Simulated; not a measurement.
# Geometry relaxation of Mg30B2Se32 (part 1 of 3)

- system: Mg30B2Se32 (defect cell, 64 atoms in the cell)
- method: DFT, PBEsol, PAW, plane waves

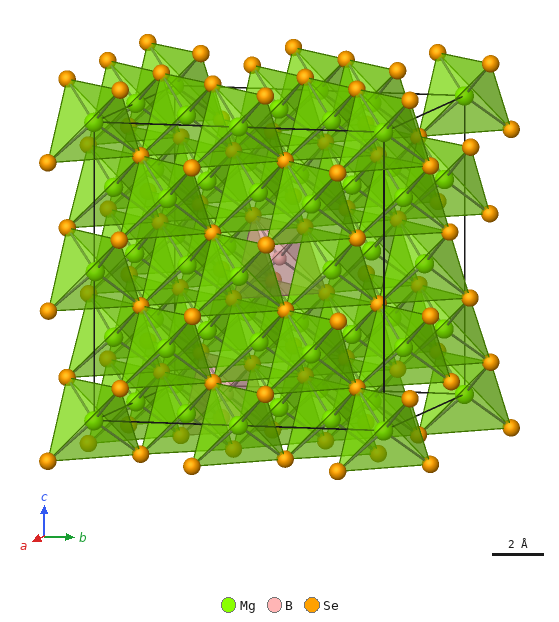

**Figure 1.** The structure as given in the input (polyhedral view of the cell of the calculation, seen slightly off an axis; polyhedra are completed across the faces of the cell).

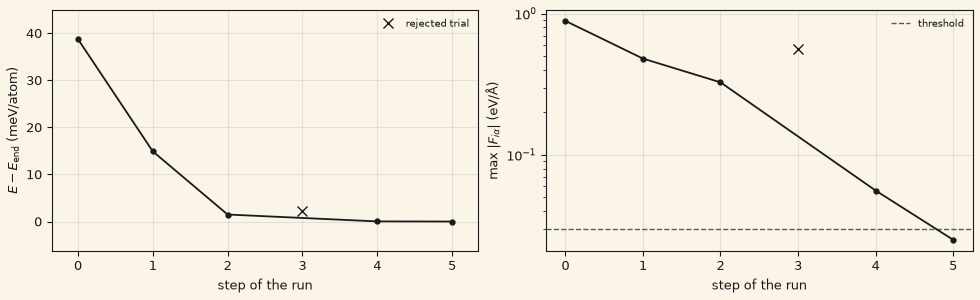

**Figure 2.** Progress of the relaxation, step by step (the first geometry is step 0 here and step 1 in the log).

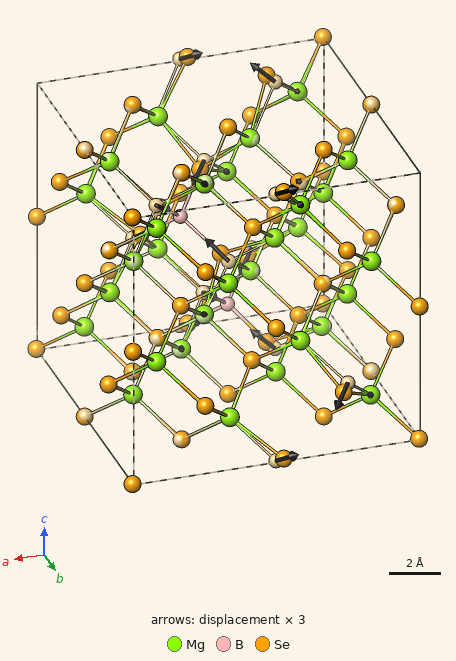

**Figure 3.** Start (faint) and end (solid) with the displacements as black arrows, magnified 3 times (ball-and-stick view of the cell of the calculation (origin shifted), seen at an oblique angle). Over 5 geometry steps the energy falls by 38.7 meV per atom. Largest force component: 0.89 eV/Å at the start, 0.025 eV/Å at the end. The line search rejected the trial step at point 3 (counted from 0) and went back. Se51 moves most: 0.45 Å. By element the largest moves are Se 0.45 Å, Mg 0.11 Å, B 0.04 Å. The cell stays as it was. Distances before and after: B31–Se40 2.586 → 2.143 Å, B32–Se58 2.579 → 2.146 Å, B32–Se50 2.577 → 2.145 Å, B31–Se51 2.584 → 2.157 Å. Among the angles that change: Mg17–Se41–Mg27 110.0° → 99.1°, Mg18–Se42–Mg28 109.0° → 98.4°, Se33–Mg15–Se59 108.4° → 118.9°. (Atoms are counted from 1 in the order of the input.)

The input and output of the run follow.

## The input
```yaml
crystal:
  lattice:
    - [11.873860, 0.000000, 0.000000]
    - [0.000000, 11.873860, 0.000000]
    - [0.000000, 0.000000, 11.873860]
  atoms:
    - { symbol: Mg, position: [0.000841, 0.999098, 0.998947] }
    - { symbol: Mg, position: [0.000647, 0.004099, 0.498694] }
    - { symbol: Mg, position: [0.998528, 0.497742, 0.000129] }
    - { symbol: Mg, position: [0.996134, 0.498396, 0.499227] }
    - { symbol: Mg, position: [0.499470, 0.004394, 0.001290] }
    - { symbol: Mg, position: [0.499111, 0.000387, 0.497858] }
    - { symbol: Mg, position: [0.500175, 0.498490, 0.998973] }
    - { symbol: Mg, position: [0.250485, 0.249073, 0.499914] }
    - { symbol: Mg, position: [0.250618, 0.749505, 0.997913] }
    - { symbol: Mg, position: [0.249508, 0.748054, 0.501443] }
    - { symbol: Mg, position: [0.748089, 0.247938, 0.000244] }
    - { symbol: Mg, position: [0.750587, 0.251308, 0.498497] }
    - { symbol: Mg, position: [0.747595, 0.747920, 0.999071] }
    - { symbol: Mg, position: [0.747137, 0.750078, 0.499110] }
    - { symbol: Mg, position: [0.251797, 0.998968, 0.248754] }
    - { symbol: Mg, position: [0.253797, 0.000999, 0.749893] }
    - { symbol: Mg, position: [0.249551, 0.499285, 0.251899] }
    - { symbol: Mg, position: [0.250926, 0.500458, 0.747766] }
    - { symbol: Mg, position: [0.750183, 0.997790, 0.248029] }
    - { symbol: Mg, position: [0.749587, 0.997579, 0.750350] }
    - { symbol: Mg, position: [0.748178, 0.498395, 0.248988] }
    - { symbol: Mg, position: [0.748742, 0.496422, 0.749777] }
    - { symbol: Mg, position: [0.001177, 0.248404, 0.249673] }
    - { symbol: Mg, position: [0.001485, 0.252728, 0.752001] }
    - { symbol: Mg, position: [0.001293, 0.749646, 0.248711] }
    - { symbol: Mg, position: [0.001517, 0.749714, 0.750655] }
    - { symbol: Mg, position: [0.500829, 0.251014, 0.248382] }
    - { symbol: Mg, position: [0.499598, 0.250011, 0.749094] }
    - { symbol: Mg, position: [0.502278, 0.751008, 0.252778] }
    - { symbol: Mg, position: [0.496963, 0.749759, 0.752297] }
    - { symbol: B, position: [0.496445, 0.499387, 0.498345], spin: 0.2 }
    - { symbol: B, position: [0.249713, 0.249103, 0.003616], spin: 0.2 }
    - { symbol: Se, position: [0.124928, 0.124540, 0.126296], spin: 0.2 }
    - { symbol: Se, position: [0.126813, 0.121773, 0.623908] }
    - { symbol: Se, position: [0.125335, 0.625652, 0.123888] }
    - { symbol: Se, position: [0.123169, 0.628168, 0.624335] }
    - { symbol: Se, position: [0.625565, 0.127566, 0.122420] }
    - { symbol: Se, position: [0.624767, 0.122180, 0.623687] }
    - { symbol: Se, position: [0.623332, 0.623506, 0.124619] }
    - { symbol: Se, position: [0.625342, 0.622690, 0.623230], spin: 0.2 }
    - { symbol: Se, position: [0.376809, 0.371580, 0.126593], spin: 0.2 }
    - { symbol: Se, position: [0.374138, 0.373906, 0.622630], spin: 0.2 }
    - { symbol: Se, position: [0.375696, 0.873114, 0.125042] }
    - { symbol: Se, position: [0.374361, 0.874539, 0.627349] }
    - { symbol: Se, position: [0.875628, 0.374619, 0.124512] }
    - { symbol: Se, position: [0.873617, 0.373409, 0.625217] }
    - { symbol: Se, position: [0.875531, 0.871942, 0.124347] }
    - { symbol: Se, position: [0.875716, 0.872764, 0.625798] }
    - { symbol: Se, position: [0.377431, 0.123022, 0.372322] }
    - { symbol: Se, position: [0.375558, 0.125136, 0.877561], spin: 0.2 }
    - { symbol: Se, position: [0.373416, 0.627182, 0.372317], spin: 0.2 }
    - { symbol: Se, position: [0.376700, 0.624774, 0.877048] }
    - { symbol: Se, position: [0.873760, 0.125327, 0.372802] }
    - { symbol: Se, position: [0.876784, 0.125916, 0.876113] }
    - { symbol: Se, position: [0.873488, 0.625203, 0.375352] }
    - { symbol: Se, position: [0.874828, 0.624209, 0.876558] }
    - { symbol: Se, position: [0.125286, 0.374321, 0.376451] }
    - { symbol: Se, position: [0.125931, 0.372182, 0.874298], spin: 0.2 }
    - { symbol: Se, position: [0.124193, 0.876888, 0.377412] }
    - { symbol: Se, position: [0.125077, 0.875061, 0.874359] }
    - { symbol: Se, position: [0.623751, 0.375617, 0.374970], spin: 0.2 }
    - { symbol: Se, position: [0.628409, 0.377015, 0.871573] }
    - { symbol: Se, position: [0.624824, 0.876312, 0.374379] }
    - { symbol: Se, position: [0.626626, 0.876044, 0.872897] }
  symmetry: { detect: false }
kpoints:
  mp_grid: { grid: [1, 1, 1], shift: [0.25, 0.25, 0.25] }
hamiltonian:
  xc: pbesol
magnetization:
  spin_polarized: true
scf:
  occupations: { method: fermi_dirac, width: 0.01 }
relax:
  f_tol: 0.03
  max_steps: 80
  escape_saddle: false
  adjacent_minimum: "off"
output:
  forces: true
  eigenvalues: true
  populations: true
  write_density: true
  write_potential: true
  elf: true
  volumetric_format: npy
```

Run as:
```bash
dft run in.yaml --threads 4 --pin off --max-ram 61750MiB --runs-dir r --events-out ev --progress --plain --backend cuda --devices 0, --max-vram 37GiB
```

## What the program printed
```
Pseudopotentials: kind: paw
Functional definition: PBEsol
  exchange = pbesol_x
  correlation = pbesol_c
Crystal: 64 atoms, lattice volume = 1674.078 Å³
Basis set: ecut = 420 eV, 32675 PW (Γ), exchange–correlation on 160×160×160 points (8 copies of the dense FFT grid, shifted against one another)
Bands: 492, of which v1, the nominal top of the filled ones, is band 409 counted from 1 (408 counted from 0)
Symmetry: 1 space group operations
k-points: 1
Non-local potential: Mg, projectors of the file, l = 0: 3, l = 1: 2, l = 2: 1
Non-local potential: B, projectors of the file, l = 0: 2, l = 1: 2, l = 2: 1
Non-local potential: Se, projectors of the file, l = 0: 2, l = 1: 2, l = 2: 3, l = 3: 1
PAW form: soft (Blöchl's): semilocal exchange-correlation on the pseudo side does not see the compensation charge
PAW frozen core: Mg, regenerated for the run's functional, and the local potential with it (the file was generated under x = pbe(κ = 0.804, μ = 0.2195149727645171), c = pbe(β = 0.06672455060314922))
PAW frozen core: B, regenerated for the run's functional, and the local potential with it (the file was generated under x = pbe(κ = 0.804, μ = 0.2195149727645171), c = pbe(β = 0.06672455060314922))
PAW frozen core: Se, regenerated for the run's functional, and the local potential with it (the file was generated under x = pbe(κ = 0.804, μ = 0.2195149727645171), c = pbe(β = 0.06672455060314922))
PAW one-centre angular grid: Mg, 110 points (default); XC on 64 Gauss nodes
PAW one-centre angular grid: B, 110 points (default); XC on 64 Gauss nodes
PAW one-centre angular grid: Se, 590 points (default); XC on 64 Gauss nodes
Initial density: superposition of atomic densities (chi_scale 0.1, normalization cell, long waves kept (reshape's long-wave potential 0.24 eV rms))
Starting moments: Σ|m| = 2 μB on 10 of 64 sites
Initial wavefunctions: pseudopotential atomic-orbital guess
Functional: x = pbesol(κ = 0.804, μ = 0.12345679012345678), c = pbesol(β = 0.046)
SCF iter   1: F=—  HF=-231316.596987 eV  |F-HF|=—  |Δ(HF+E_count)|=         —  Δρ=2.33e-2 (↑2.33e-2 ↓2.15e-2)  dr2=3.08e1  dr2_m=4.53e-1  M=0.133 μB ∫|m|=0.272 μB  β_m=0.30  ethr=3.10e-3  ⟨swp⟩=6.0  Hψ=3487  notcnv=0  defer=48
preconditioner: auto → Resta (q_TF=auto, 2.421 Å⁻¹)  ε∞=3.4  [insulator: Δε(μ)=0.053 eV  Ē_g=9.405 eV  σ=0.010 eV  W_gap=0.87  n_scr=388 (ndim 8)  ℏωp=14.6 eV  f_vac=0.022  D(μ)=12.45/eV (n_scr^D=32)  ε∞_Penn≈3.4]
spin=Collinear: Resta preconditioning applied to the charge; magnetization (m = ρ↑ − ρ↓) channel mixes plain (no charge-response kernel on spin).
SCF iter   2: F=—  HF=-231310.660047 eV  |F-HF|=—  |Δ(HF+E_count)|=    5.94e0  Δρ=1.60e-2 (↑1.60e-2 ↓1.49e-2)  dr2=1.32e1  dr2_m=2.20e-1  M=0.863 μB ∫|m|=0.893 μB  β_m=0.30  ethr=3.10e-3  ⟨swp⟩=2.0  Hψ=1141  notcnv=0  defer=156
preconditioner: auto → Kerker (q_TF=auto, 2.421 Å⁻¹)  [metal: Δε(μ)=0.006 eV  Ē_g=9.462 eV  σ=0.010 eV  W_gap=0.14  n_scr=388 (ndim 8)  ℏωp=14.6 eV  f_vac=0.030  D(μ)=49.08/eV (n_scr^D=340)]
spin=Collinear: Kerker preconditioning applied to the charge; magnetization (m = ρ↑ − ρ↓) channel mixes plain (no charge-response kernel on spin).
SCF iter   3: F=—  HF=-231307.165929 eV  |F-HF|=—  |Δ(HF+E_count)|=    3.49e0  Δρ=6.09e-3 (↑6.09e-3 ↓4.83e-3)  dr2=2.44e0  dr2_m=1.42e-1  M=1.840 μB ∫|m|=1.887 μB  β_m=0.30  ethr=1.61e-3  ⟨swp⟩=3.0  Hψ=1600  notcnv=0  defer=150
SCF iter   4: F=—  HF=-231306.892539 eV  |F-HF|=—  |Δ(HF+E_count)|=   2.73e-1  Δρ=3.14e-3 (↑3.14e-3 ↓2.60e-3)  dr2=7.68e-1  dr2_m=7.91e-2  M=1.988 μB ∫|m|=2.048 μB  β_m=0.30  ethr=2.98e-4  ⟨swp⟩=3.0  Hψ=1257  notcnv=0  defer=150
SCF iter   5: F=—  HF=-231306.876014 eV  |F-HF|=—  |Δ(HF+E_count)|=   1.65e-2  Δρ=2.24e-3 (↑1.76e-3 ↓2.24e-3)  dr2=2.33e-1  dr2_m=4.10e-2  M=1.999 μB ∫|m|=2.068 μB  β_m=0.30  ethr=9.39e-5  ⟨swp⟩=3.5  Hψ=1065  notcnv=0  defer=150
SCF iter   6: F=—  HF=-231306.881329 eV  |F-HF|=—  |Δ(HF+E_count)|=   5.31e-3  Δρ=1.52e-3 (↑1.09e-3 ↓1.52e-3)  dr2=4.78e-2  dr2_m=2.12e-2  M=2.000 μB ∫|m|=2.079 μB  β_m=0.30  ethr=2.84e-5  ⟨swp⟩=3.0  Hψ=1974  notcnv=0  defer=153
SCF iter   7: F=—  HF=-231306.873750 eV  |F-HF|=—  |Δ(HF+E_count)|=   7.58e-3  Δρ=1.01e-3 (↑9.02e-4 ↓1.01e-3)  dr2=2.80e-2  dr2_m=1.11e-2  M=2.000 μB ∫|m|=2.088 μB  β_m=0.30  ethr=5.84e-6  ⟨swp⟩=3.0  Hψ=1612  notcnv=0  defer=153
SCF iter   8: F=—  HF=-231306.873314 eV  |F-HF|=—  |Δ(HF+E_count)|=   4.36e-4  Δρ=7.08e-4 (↑7.08e-4 ↓5.95e-4)  dr2=1.79e-2  dr2_m=5.92e-3  M=2.000 μB ∫|m|=2.096 μB  β_m=0.30  ethr=3.43e-6  ⟨swp⟩=2.5  Hψ=1668  notcnv=0  defer=153
Mixer restart at iter 8: flushing history
spin-set hold released at iteration 8 (site moments contracting): the magnetisation degrees of freedom join the quasi-Newton model from the next iteration; the mixer history was flushed
SCF iter   9: F=—  HF=-231306.871165 eV  |F-HF|=—  |Δ(HF+E_count)|=   2.15e-3  Δρ=5.07e-4 (↑5.07e-4 ↓4.49e-4)  dr2=1.51e-2  dr2_m=3.15e-3  M=2.000 μB ∫|m|=2.102 μB  β_m=0.51  ethr=2.19e-6  ⟨swp⟩=2.0  Hψ=1677  notcnv=0  defer=153
preconditioner: auto → Resta (q_TF=auto, 2.421 Å⁻¹)  ε∞=3.3  [insulator: Δε(μ)=0.238 eV  Ē_g=9.548 eV  σ=0.010 eV  W_gap=1.00  n_scr=388 (ndim 8)  ℏωp=14.6 eV  f_vac=0.106  D(μ)=0.00/eV (n_scr^D=0)  ε∞_Penn≈3.3]
spin=Collinear: Resta preconditioning applied to the charge; magnetization (m = ρ↑ − ρ↓) channel mixes plain (no charge-response kernel on spin).
SCF iter  10: F=—  HF=-231306.871267 eV  |F-HF|=—  |Δ(HF+E_count)|=   1.02e-4  Δρ=1.76e-4 (↑1.73e-4 ↓1.76e-4)  dr2=2.66e-3  dr2_m=3.02e-4  M=2.000 μB ∫|m|=2.113 μB  β_m=0.66  ethr=1.85e-6  ⟨swp⟩=3.0  Hψ=1613  notcnv=0  defer=153
SCF iter  11: F=—  HF=-231306.871506 eV  |F-HF|=—  |Δ(HF+E_count)|=   2.39e-4  Δρ=5.62e-5 (↑5.62e-5 ↓5.11e-5)  dr2=3.50e-4  dr2_m=1.21e-5  M=2.000 μB ∫|m|=2.118 μB  β_m=0.82  ethr=3.25e-7  ⟨swp⟩=2.0  Hψ=1148  notcnv=0  defer=153
SCF iter  12: F=—  HF=-231306.871586 eV  |F-HF|=—  |Δ(HF+E_count)|=   8.01e-5  Δρ=1.99e-5 (↑1.81e-5 ↓1.99e-5)  dr2=4.20e-5  dr2_m=1.26e-6  M=2.000 μB ∫|m|=2.118 μB  β_m=0.79  ethr=4.28e-8  ⟨swp⟩=2.0  Hψ=1589  notcnv=0  defer=153
SCF iter  13: F=-231306.871588 eV  HF=-231306.871587 eV  |F-HF|=3.18e-7  |Δ(HF+E_count)|=   1.63e-6  Δρ=5.87e-6 (↑5.46e-6 ↓5.87e-6)  dr2=2.84e-6  dr2_m=9.88e-8  M=2.000 μB ∫|m|=2.118 μB  ethr=2.75e-9  ⟨swp⟩=19.0  Hψ=10914  notcnv=0
SCF 1 converged in 13 iterations: F = -231306.871588 eV  dr2 = 2.84e-6
  greatest PAW one-centre occupation: 1.000 electrons in one spin orbital (limit 2), on the Mg atom at site 26 (counted from 0), in its partial waves of l = 0
relax step   1: F+E_penalty+E_count = -231306.87158757 eV  Δ(F+E_penalty+E_count) = +0.000e0 eV  max|allowed force component| = 8.886e-1 eV/Å  Δτ_max = 0.0000 Å  (13 SCF iters, dr2 threshold 2.25e-5 eV, accepted)
Initial density: handed on by an earlier stage of this run
Starting moments: Σ|m| = 2 μB on 10 of 64 sites; this step starts from the density that it was given
Initial wavefunctions: those handed on with the density
iter 1 solved again at ethr=4.78e-5 eV; its pass at ethr=3.10e-3 eV (dr2=3.91e-1 eV) is discarded
```

Timing: the PBEsol relaxation behind this (64 atoms in its input) needed 30 s of wall time on one NVIDIA H100 GPU, with 4 threads of AMD EPYC 7R13. The host was shared with other jobs. The program was a development build.
